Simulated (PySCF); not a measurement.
# RuI3: ligand-field states

What do calculations give for the ligand-field states of RuI3?

Computed with PySCF 2.14.0 and routines of our own; the level stands in each step. Atoms count from 0.

## 1. The starting structure

4 atoms, charge 0, states of the metal's open shell are computed; geometry from: model geometry, bond lengths from ionic radii.

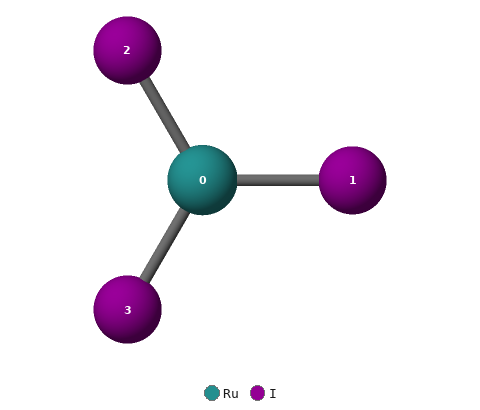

The starting geometry (ruthenium teal, iodine purple); sticks join atoms by distance alone.

## 2. Ligand-field states: state-averaged CASSCF

What the job is given:

```
{"job": {"kind": "lf", "basis": {"metal": "x2c-TZVPall", "ligand": "x2c-SVPall"}, "nevpt": true}, "charge": 0, "metal": "Ru", "open_shell": "d5"}
Ru     0.000000     0.000000     0.000000
I      2.560000     0.000000     0.000000
I     -1.280000     2.217025     0.000000
I     -1.280000    -2.217025     0.000000
```

Method: state-averaged CASSCF of the metal d shell, SC-NEVPT2 on the averaged canonical orbitals, state-interaction spin-orbit coupling.

Command:

```
$ OMP_NUM_THREADS=1 python lf_run.py task.json out
```

One launch serves the whole session: the jobs run in the order shown.

What it wrote:

```text
basis functions 171, electrons 203, active (5e, 5o)
stage 1: DIIS on the effective Fock matrix, level shift 0.30
cycle   1  E = -25862.7533094257  dE = -2.586e+04  max|g| = 1.235e+00
cycle   2  E = -25863.1794738846  dE = -4.262e-01  max|g| = 7.927e-01
cycle   3  E = -25864.0080532593  dE = -8.286e-01  max|g| = 5.194e-01
cycle   4  E = -25864.0915650731  dE = -8.351e-02  max|g| = 3.434e-01
cycle   5  E = -25864.0681095432  dE =  2.346e-02  max|g| = 3.658e-01
cycle   6  E = -25864.0821984983  dE = -1.409e-02  max|g| = 3.415e-01
cycle   7  E = -25864.1707228962  dE = -8.852e-02  max|g| = 2.229e-01
cycle   8  E = -25864.2258215981  dE = -5.510e-02  max|g| = 1.293e-01
cycle   9  E = -25864.2499656311  dE = -2.414e-02  max|g| = 6.942e-02
cycle  10  E = -25864.2576306229  dE = -7.665e-03  max|g| = 4.147e-02
cycle  11  E = -25864.2579437921  dE = -3.132e-04  max|g| = 4.566e-02
cycle  12  E = -25864.2605168226  dE = -2.573e-03  max|g| = 2.324e-02
cycle  13  E = -25864.2603162269  dE =  2.006e-04  max|g| = 2.813e-02
cycle  14  E = -25864.2597739145  dE =  5.423e-04  max|g| = 3.420e-02
cycle  15  E = -25864.2590363276  dE =  7.376e-04  max|g| = 4.047e-02
stage 2: quasi-Newton rotations from the point of smallest gradient
cycle  18  E = -25864.2610847205  dE = -5.679e-04  max|g| = 9.975e-03
cycle  19  E = -25864.2616335067  dE = -5.488e-04  max|g| = 5.596e-03
cycle  20  E = -25864.2617680864  dE = -1.346e-04  max|g| = 2.069e-03
cycle  21  E = -25864.2617733405  dE = -5.254e-06  max|g| = 6.212e-04
cycle  22  E = -25864.2617744636  dE = -1.123e-06  max|g| = 2.264e-04
cycle  23  E = -25864.2617745173  dE = -5.372e-08  max|g| = 4.060e-05
cycle  24  E = -25864.2617745239  dE = -6.639e-09  max|g| = 1.424e-05
cycle  25  E = -25864.2617745242  dE = -2.874e-10  max|g| = 4.767e-06
converged average energy = -25864.2617745242

 mult deg   label        CASSCF/cm-1   NEVPT2/cm-1
   6   1   6A1'                0.0           0.0
   4   2   4E'             12149.8         204.7
   4   1   4A2''            9959.6        4160.2
   4   2   4E''            10760.5        4441.1
   4   1   4A1''           10775.7        4659.7
   2   1   2A1'            16487.9        5635.0
   2   2   2E''            19287.9        7700.4
   2   2   2E'             22074.0        9088.1
   2   2   2E'             21601.6       10827.4
   2   1   2A2'            23270.2       11334.6
   2   1   2A1''           19520.7       11653.8
   2   1   2A2''           19299.1       11877.4
   4   2   4E'             15254.0       12287.5
   2   1   2A1'            23080.2       12444.6
   4   2   4E''            18616.2       12694.7
   2   2   2E''            25641.8       13672.5
   2   1   2A2''           20017.1       13720.2
   2   2   2E''            20626.2       14463.2
   2   1   2A1''           20368.5       14481.8
   4   1   4A2'            18408.4       14603.9
   4   1   4A1'            18355.8       15409.7
   4   1   4A1'            19208.7       15952.0
   4   2   4E'             20628.3       16514.7
   2   2   2E'             20106.3       16933.3
   2   2   2E''            24879.0       18030.4
   2   2   2E'             24715.1       18384.0
   2   1   2A1''           27222.5       18927.6
   2   1   2A2''           27390.1       19098.2
   2   2   2E''            27997.1       19132.0
   2   1   2A2'            25194.5       21285.2
   2   1   2A1'            25150.7       21397.1
   2   2   2E'             27152.4       21402.1
   2   1   2A1'            27992.6       22810.3
   2   1   2A1'            31384.7       23683.7
   4   1   4A2'            30274.2       24189.6
   2   1   2A2'            29551.6       24708.9
   2   2   2E'             30542.2       24943.2
   2   2   2E'             31655.0       25592.4
   2   2   2E''            30923.5       25665.7
   4   2   4E''            27148.4       25975.5
   2   2   2E'             37784.7       29147.7
   2   2   2E'             36841.2       29634.2
   4   1   4A2''           35151.1       30607.5
   4   1   4A1''           35781.4       30879.4
   4   2   4E''            35927.0       31079.5
   2   2   2E''            33990.9       31128.3
   2   2   2E'             44577.0       32489.3
   2   2   2E''            38176.4       32657.5
   2   1   2A2'            40178.3       33228.4
   2   1   2A1''           36315.2       33419.9
   2   1   2A2''           35968.6       33469.1
   2   1   2A1'            44574.2       33784.5
   2   2   2E''            43907.5       34539.0
   2   1   2A1''           42801.8       37502.8
   2   1   2A2''           42507.2       37531.1
   2   2   2E''            47605.6       39855.4
   2   1   2A2''           49599.2       41047.0
   4   2   4E'             41968.0       41091.4
   2   1   2A1''           50540.7       41306.8
   2   2   2E''            52952.0       41649.2

spin-orbit levels / cm-1
      0.00  x2  6A1' 0.88 4E' 0.08 4E'' 0.04
     67.33  x2  6A1' 0.81 4E' 0.15 4E'' 0.03
    113.55  x2  6A1' 0.80 4E' 0.17 4E'' 0.03
    305.93  x2  4E' 0.80 6A1' 0.18
    347.81  x2  4E' 0.82 6A1' 0.17
    366.30  x2  4E' 0.92 6A1' 0.06
    394.63  x2  4E' 0.96
   3892.06  x2  4E'' 0.83 2A1' 0.13
   4084.32  x2  4A2'' 0.75 4A1'' 0.23
   4367.66  x2  4A2'' 0.91 4A1'' 0.07
   4552.31  x2  4E'' 0.94
   4917.95  x2  4A1'' 0.91 4A2'' 0.07
   4959.01  x2  4E'' 0.94
   5043.55  x2  4A1'' 0.74 4A2'' 0.23
   5218.97  x2  4E'' 0.94 6A1' 0.03
   5954.18  x2  2A1' 0.74 4E'' 0.15 2E'' 0.10
   7773.32  x2  2E'' 0.88 2E' 0.10
   8075.40  x2  2E'' 0.82 2A1' 0.10 2A2' 0.05
   9198.57  x2  2E' 0.90 2A1'' 0.05
   9334.78  x2  2E' 0.87 2E'' 0.10
  10651.41  x2  2E' 0.77 2A2'' 0.15 2A1'' 0.06
  11229.93  x2  2E' 0.96
  11288.63  x2  2A2' 0.65 4E'' 0.27 2E'' 0.05
  11516.36  x2  2A1'' 0.47 4E' 0.36 2A2'' 0.08
  11922.52  x2  4E' 0.46 2A2'' 0.29 2E' 0.12
  12431.80  x2  2A1' 0.53 4E'' 0.40
  12465.08  x2  4E' 0.98
  12529.97  x2  4E' 0.98
  12862.47  x2  4E' 0.45 2A2'' 0.31 2A1'' 0.09
  12892.53  x2  4E' 0.59 2A1'' 0.20 2A2'' 0.12
```

Run time: 31 s. Hardware: 1 thread of Arm Neoverse V2, shared host; peak memory 0.57 GiB.

Warnings kept with the result: strongly covalent, metal-shell active space is small for this complex.

From this job:

```tsv
quantity	value
spin-orbit constant ζ	574 cm⁻¹
```

Powder susceptibility:

```tsv
T (K)	χT (cm³ K/mol)	μ(eff)
2	2.769	4.71
5	2.848	4.77
10	2.980	4.88
20	3.228	5.08
30	3.421	5.23
50	3.651	5.40
75	3.777	5.50
100	3.822	5.53
150	3.805	5.52
200	3.738	5.47
250	3.666	5.42
300	3.605	5.37
```

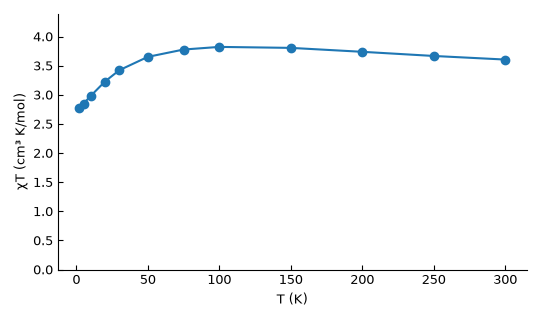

χT against temperature.

## 3. Ligand-field states: state-averaged CASSCF (pyramidal angle at 95°)

What the job is given:

```
{"job": {"kind": "lf", "basis": {"metal": "x2c-TZVPall", "ligand": "x2c-SVPall"}, "nevpt": true, "reuse": true}, "charge": 0, "metal": "Ru", "open_shell": "d5"}
Ru     0.000000     0.000000     0.000000
I      2.550258     0.000000    -0.223119
I     -1.275129     2.208589    -0.223119
I     -1.275129    -2.208589    -0.223119
```

With the program's defaults for keys left out, this is: state-averaged CASSCF of the metal d shell, SC-NEVPT2 on the averaged canonical orbitals, state-interaction spin-orbit coupling.

What it wrote:

```text
basis functions 171, electrons 203, active (5e, 5o)
start from the orbitals of the previous structure
stage 1: DIIS on the effective Fock matrix, level shift 0.30
cycle   1  E = -25863.4860636950  dE = -2.586e+04  max|g| = 5.125e+00
cycle   2  E = -25864.1713760641  dE = -6.853e-01  max|g| = 3.224e-01
cycle   3  E = -25864.2418478419  dE = -7.047e-02  max|g| = 1.276e-01
cycle   4  E = -25864.2452213783  dE = -3.374e-03  max|g| = 9.295e-02
cycle   5  E = -25864.2526247854  dE = -7.403e-03  max|g| = 6.026e-02
cycle   6  E = -25864.2600690040  dE = -7.444e-03  max|g| = 1.514e-02
cycle   7  E = -25864.2603264105  dE = -2.574e-04  max|g| = 2.023e-02
cycle   8  E = -25864.2607616777  dE = -4.353e-04  max|g| = 1.290e-02
cycle   9  E = -25864.2610655154  dE = -3.038e-04  max|g| = 6.784e-03
cycle  10  E = -25864.2611235467  dE = -5.803e-05  max|g| = 4.334e-03
cycle  11  E = -25864.2611342537  dE = -1.071e-05  max|g| = 3.856e-03
cycle  12  E = -25864.2611504292  dE = -1.618e-05  max|g| = 3.672e-03
cycle  13  E = -25864.2611600213  dE = -9.592e-06  max|g| = 3.275e-03
cycle  14  E = -25864.2611576046  dE =  2.417e-06  max|g| = 3.453e-03
cycle  15  E = -25864.2611472999  dE =  1.030e-05  max|g| = 4.324e-03
cycle  16  E = -25864.2611162297  dE =  3.107e-05  max|g| = 6.016e-03
cycle  17  E = -25864.2610004606  dE =  1.158e-04  max|g| = 9.846e-03
cycle  18  E = -25864.2606250798  dE =  3.754e-04  max|g| = 1.705e-02
cycle  19  E = -25864.2593374234  dE =  1.288e-03  max|g| = 3.113e-02
cycle  20  E = -25864.2549998097  dE =  4.338e-03  max|g| = 5.766e-02
stage 2: quasi-Newton rotations from the point of smallest gradient
cycle  22  E = -25864.2611645599  dE = -4.539e-06  max|g| = 3.656e-03
cycle  23  E = -25864.2611847313  dE = -2.017e-05  max|g| = 1.043e-03
cycle  24  E = -25864.2611854001  dE = -6.688e-07  max|g| = 2.190e-04
cycle  25  E = -25864.2611854780  dE = -7.795e-08  max|g| = 9.004e-05
cycle  26  E = -25864.2611854854  dE = -7.356e-09  max|g| = 1.733e-05
cycle  27  E = -25864.2611854863  dE = -9.532e-10  max|g| = 6.683e-06
converged average energy = -25864.2611854863

 mult deg   label        CASSCF/cm-1   NEVPT2/cm-1
   6   1   6A1                 0.0           0.0
   4   2   4E              12207.7         711.1
   4   2   4E              10683.3        3988.5
   4   1   4A1             10058.8        4231.2
   4   1   4A2             10716.3        4553.9
   2   1   2A1             15861.1        5040.0
   2   2   2E              18750.8        6793.5
   2   2   2E              21641.0        9498.1
   2   2   2E              21896.2       11025.6
   2   1   2A2             23273.4       11452.8
   2   1   2A2             19375.4       11562.3
   2   1   2A1             19748.3       12182.1
   4   2   4E              15299.1       12323.0
   2   1   2A1             23030.7       12697.2
   4   2   4E              18584.5       12777.1
   2   1   2A1             20122.9       13748.6
   2   1   2A2             20282.6       14226.9
   2   2   2E              25693.8       14472.3
   4   1   4A2             18583.8       14746.6
   2   2   2E              20654.2       14784.9
   4   1   4A1             18331.7       15333.5
   4   1   4A1             19165.8       15937.1
   2   2   2E              20119.4       16366.2
   4   2   4E              20633.5       16524.2
   2   2   2E              25107.1       17561.4
   2   2   2E              24765.0       18222.7
   2   1   2A2             27203.0       19063.0
   2   1   2A1             27370.3       19226.1
   2   2   2E              28111.3       19934.1
   2   2   2E              27003.9       20966.3
   2   1   2A1             25450.4       21356.3
   2   1   2A2             25407.0       21363.0
   2   1   2A1             28056.1       22832.6
   2   1   2A1             31340.4       23622.6
   4   1   4A2             30246.7       24170.1
   2   1   2A2             29574.4       24839.1
   2   2   2E              30570.9       24937.1
   2   2   2E              30919.8       25493.1
   2   2   2E              31646.0       25694.5
   4   2   4E              27087.0       25825.5
   2   2   2E              37630.2       29561.2
   2   2   2E              36864.0       29781.1
   4   1   4A1             35045.6       30494.0
   4   1   4A2             35542.6       30698.8
   4   2   4E              35756.0       30940.8
   2   2   2E              34059.7       30950.5
   2   2   2E              38156.1       32375.6
   2   2   2E              44477.4       32671.9
   2   1   2A2             40083.2       33167.3
   2   1   2A2             36321.0       33255.6
   2   1   2A1             35912.7       33307.9
   2   1   2A1             44677.0       34118.6
   2   2   2E              43975.9       34212.4
   2   1   2A1             42352.3       37136.8
   2   1   2A2             42560.4       37324.0
   2   2   2E              47397.4       39635.1
   4   2   4E              41724.6       40693.2
   2   1   2A1             49475.2       40912.9
   2   1   2A2             50312.7       41111.3
   2   2   2E              52514.9       43933.8

spin-orbit levels / cm-1
      0.00  x2  6A1 0.89 4E 0.07 4E 0.04
     92.27  x2  6A1 0.90 4E 0.06
    141.45  x2  6A1 0.92 4E 0.05
    850.46  x2  4E 0.97
    883.48  x2  4E 0.91 6A1 0.06
    890.61  x2  4E 0.89 6A1 0.07
    918.41  x2  4E 0.90 6A1 0.07
   3531.09  x2  4E 0.76 2A1 0.16 4A2 0.03
   4148.25  x2  4E 0.84 4A1 0.08
   4158.91  x2  4A1 0.67 4A2 0.28
   4509.64  x2  4A1 0.75 4A2 0.14 4E 0.09
   4531.75  x2  4E 0.89 4A2 0.05
   4723.10  x2  4E 0.90 6A1 0.03
   4868.96  x2  4A2 0.68 4A1 0.13 4E 0.12
   5016.45  x2  4A2 0.64 4A1 0.30 4E 0.03
   5449.11  x2  2A1 0.63 4E 0.14 4A2 0.11
   7010.91  x2  2E 0.94 2E 0.03
   7339.40  x2  2E 0.81 2A1 0.12
   9662.79  x2  2E 0.89 2A2 0.04
   9717.89  x2  2E 0.94 2E 0.03
  10769.42  x2  2E 0.63 2A2 0.25 2A2 0.04
  11414.99  x2  2A2 0.63 4E 0.26
  11423.57  x2  2E 0.94
  11630.63  x2  4E 0.37 2A2 0.25 2A1 0.20
  12008.29  x2  4E 0.40 2A1 0.26 2E 0.16
  12551.37  x2  4E 0.98
  12600.18  x2  4E 0.98
  12674.24  x2  4E 0.57 2A1 0.38
  12917.87  x2  4E 0.62 2A2 0.24 2E 0.06
  13084.14  x2  4E 0.48 2A1 0.36
```

Wall time 27 s (1 thread of Arm Neoverse V2, shared host); peak memory 0.57 GiB.

Warnings kept with the result: strongly covalent, metal-shell active space is small for this complex.

In short:

```tsv
quantity	value
spin-orbit constant ζ	571 cm⁻¹
```

Powder susceptibility:

```tsv
T (K)	χT (cm³ K/mol)	μ(eff)
2	2.831	4.76
20	3.163	5.03
100	3.884	5.57
300	4.026	5.67
```

## 4. Ligand-field states: state-averaged CASSCF (pyramidal angle at 100°)

What the job is given:

```
{"job": {"kind": "lf", "basis": {"metal": "x2c-TZVPall", "ligand": "x2c-SVPall"}, "nevpt": true, "reuse": true}, "charge": 0, "metal": "Ru", "open_shell": "d5"}
Ru     0.000000     0.000000     0.000000
I      2.521108     0.000000    -0.444539
I     -1.260554     2.183343    -0.444539
I     -1.260554    -2.183343    -0.444539
```

Level: state-averaged CASSCF of the metal d shell, SC-NEVPT2 on the averaged canonical orbitals, state-interaction spin-orbit coupling.

What it wrote:

```text
basis functions 171, electrons 203, active (5e, 5o)
start from the orbitals of the previous structure
stage 1: DIIS on the effective Fock matrix, level shift 0.30
cycle   1  E = -25863.4926210744  dE = -2.586e+04  max|g| = 5.102e+00
cycle   2  E = -25864.1707549132  dE = -6.781e-01  max|g| = 3.191e-01
cycle   3  E = -25864.2400919077  dE = -6.934e-02  max|g| = 1.267e-01
cycle   4  E = -25864.2420339657  dE = -1.942e-03  max|g| = 9.725e-02
cycle   5  E = -25864.2494042650  dE = -7.370e-03  max|g| = 6.247e-02
cycle   6  E = -25864.2579199074  dE = -8.516e-03  max|g| = 1.407e-02
cycle   7  E = -25864.2585394091  dE = -6.195e-04  max|g| = 1.810e-02
cycle   8  E = -25864.2589207021  dE = -3.813e-04  max|g| = 1.153e-02
cycle   9  E = -25864.2592067385  dE = -2.860e-04  max|g| = 6.297e-03
cycle  10  E = -25864.2592464184  dE = -3.968e-05  max|g| = 4.475e-03
cycle  11  E = -25864.2592748249  dE = -2.841e-05  max|g| = 2.788e-03
cycle  12  E = -25864.2592845046  dE = -9.680e-06  max|g| = 1.685e-03
cycle  13  E = -25864.2592887109  dE = -4.206e-06  max|g| = 9.689e-04
cycle  14  E = -25864.2592895192  dE = -8.083e-07  max|g| = 7.169e-04
cycle  15  E = -25864.2592899449  dE = -4.257e-07  max|g| = 6.636e-04
cycle  16  E = -25864.2592900315  dE = -8.667e-08  max|g| = 6.302e-04
cycle  17  E = -25864.2592901364  dE = -1.049e-07  max|g| = 5.834e-04
cycle  18  E = -25864.2592903947  dE = -2.583e-07  max|g| = 4.922e-04
cycle  19  E = -25864.2592904756  dE = -8.089e-08  max|g| = 4.603e-04
cycle  20  E = -25864.2592904896  dE = -1.400e-08  max|g| = 4.625e-04
cycle  21  E = -25864.2592903827  dE =  1.069e-07  max|g| = 5.291e-04
cycle  22  E = -25864.2592901808  dE =  2.019e-07  max|g| = 6.570e-04
cycle  23  E = -25864.2592893614  dE =  8.194e-07  max|g| = 9.525e-04
cycle  24  E = -25864.2592866308  dE =  2.731e-06  max|g| = 1.547e-03
cycle  25  E = -25864.2592782323  dE =  8.398e-06  max|g| = 2.639e-03
cycle  26  E = -25864.2592505301  dE =  2.770e-05  max|g| = 4.712e-03
stage 2: quasi-Newton rotations from the point of smallest gradient
cycle  29  E = -25864.2592907303  dE = -2.547e-07  max|g| = 3.241e-04
cycle  30  E = -25864.2592909855  dE = -2.552e-07  max|g| = 1.112e-04
cycle  31  E = -25864.2592909997  dE = -1.419e-08  max|g| = 3.239e-05
cycle  32  E = -25864.2592910010  dE = -1.230e-09  max|g| = 8.362e-06
converged average energy = -25864.2592910010

 mult deg   label        CASSCF/cm-1   NEVPT2/cm-1
   6   1   6A1                 0.0           0.0
   4   2   4E              12339.7        1746.5
   4   2   4E              10457.3        3066.4
   2   1   2A1             14713.4        3419.5
   4   1   4A2             10534.7        4238.9
   4   1   4A1             10332.3        4427.9
   2   2   2E              17668.9        4626.2
   2   2   2E              20609.7       10954.5
   2   1   2A2             18976.6       11258.4
   2   1   2A2             23247.6       11766.2
   2   2   2E              22255.7       12021.4
   4   2   4E              15426.5       12385.4
   2   1   2A1             19841.4       12792.3
   4   2   4E              18512.5       13023.4
   2   1   2A1             22832.2       13427.8
   2   1   2A2             20025.9       13536.9
   2   2   2E              20905.2       13561.4
   2   1   2A1             20945.3       13819.7
   4   1   4A1             18236.8       15066.2
   4   1   4A2             19089.6       15141.7
   2   2   2E              19953.1       15286.5
   4   1   4A1             19045.3       15908.9
   2   2   2E              24789.4       16541.4
   4   2   4E              20649.4       16558.7
   2   2   2E              25954.2       16959.0
   2   2   2E              25396.6       17473.5
   2   1   2A1             27336.3       19425.7
   2   1   2A2             27190.7       19607.6
   2   2   2E              26814.5       20852.3
   2   2   2E              28361.0       20922.9
   2   1   2A1             26113.1       21250.0
   2   1   2A2             25972.2       21433.3
   2   1   2A1             28379.6       23077.1
   2   1   2A1             31215.4       23418.6
   4   1   4A2             30174.1       24120.7
   2   2   2E              30608.4       24860.2
   2   1   2A2             29634.8       25156.7
   2   2   2E              30849.7       25163.8
   4   2   4E              26916.9       25410.2
   2   2   2E              31639.1       26013.3
   2   2   2E              37312.5       30069.0
   4   1   4A2             34860.6       30156.4
   4   1   4A1             34773.1       30171.9
   2   2   2E              36957.8       30192.6
   2   2   2E              34288.8       30401.9
   4   2   4E              35284.0       30542.8
   2   2   2E              44033.9       32122.5
   2   2   2E              38007.6       32252.7
   2   1   2A2             36355.6       32828.5
   2   1   2A1             35762.5       32854.7
   2   1   2A2             39809.4       32983.2
   2   2   2E              44376.7       34504.7
   2   1   2A1             44892.4       34650.9
   2   1   2A1             42061.7       36491.4
   2   1   2A2             41878.5       36808.7
   2   2   2E              46817.1       38967.8
   4   2   4E              41047.3       39557.4
   2   1   2A1             49141.5       40526.1
   2   1   2A2             49667.7       40540.3
   2   2   2E              51649.5       43498.1

spin-orbit levels / cm-1
      0.00  x2  6A1 0.91 4E 0.05 4E 0.04
     94.00  x2  6A1 0.93 4E 0.04
    134.36  x2  6A1 0.94 4E 0.03
   1744.97  x2  4E 0.78 4E 0.08 2A1 0.06
   1798.90  x2  4E 0.90 4E 0.06
   1805.44  x2  4E 0.83 4E 0.10 6A1 0.03
   1837.22  x2  4E 0.87 4E 0.06
   2641.37  x2  4E 0.49 2A1 0.30 4E 0.10
   3393.82  x2  4E 0.81 4E 0.10 2A1 0.04
   3598.65  x2  4E 0.70 2E 0.10 2A1 0.07
   3621.90  x2  4E 0.79 4E 0.09 2E 0.06
   3923.92  x2  4E 0.60 2A1 0.25 2E 0.07
   4169.70  x2  4A2 0.53 4A1 0.35 2E 0.07
   4661.49  x2  4A2 0.59 4A1 0.29 2A1 0.07
   4811.68  x2  4A1 0.61 4A2 0.28 2E 0.04
   4853.75  x2  4A2 0.44 4A1 0.41 2E 0.12
   5132.80  x2  2E 0.73 4A1 0.20 4E 0.03
   5515.78  x2  2E 0.67 2A1 0.19 4E 0.04
  10627.46  x2  2A2 0.47 2E 0.42 4E 0.05
  11158.23  x2  2E 0.94
  11310.12  x2  2E 0.35 2E 0.21 2A2 0.19
  11713.56  x2  2A2 0.57 4E 0.21 2E 0.10
  12134.08  x2  4E 0.56 2A1 0.25 2E 0.11
  12303.92  x2  2E 0.88 4E 0.05
  12457.28  x2  4E 0.50 2E 0.36 2A1 0.05
  12652.00  x2  4E 0.96
  12683.05  x2  4E 0.97
  12938.29  x2  4E 0.39 2A2 0.22 2E 0.17
  13086.55  x2  4E 0.71 2A1 0.07 2A1 0.06
  13276.58  x2  4E 0.77 2E 0.14 2E 0.04
```

Wall time 31 s (1 thread of Arm Neoverse V2, shared host); peak memory 0.57 GiB.

Warnings kept with the result: strongly covalent, metal-shell active space is small for this complex.

In short:

```tsv
quantity	value
spin-orbit constant ζ	563 cm⁻¹
```

Powder susceptibility:

```tsv
T (K)	χT (cm³ K/mol)	μ(eff)
2	2.942	4.85
20	3.266	5.11
100	3.982	5.64
300	4.135	5.75
```

[end of part 1 of 2]
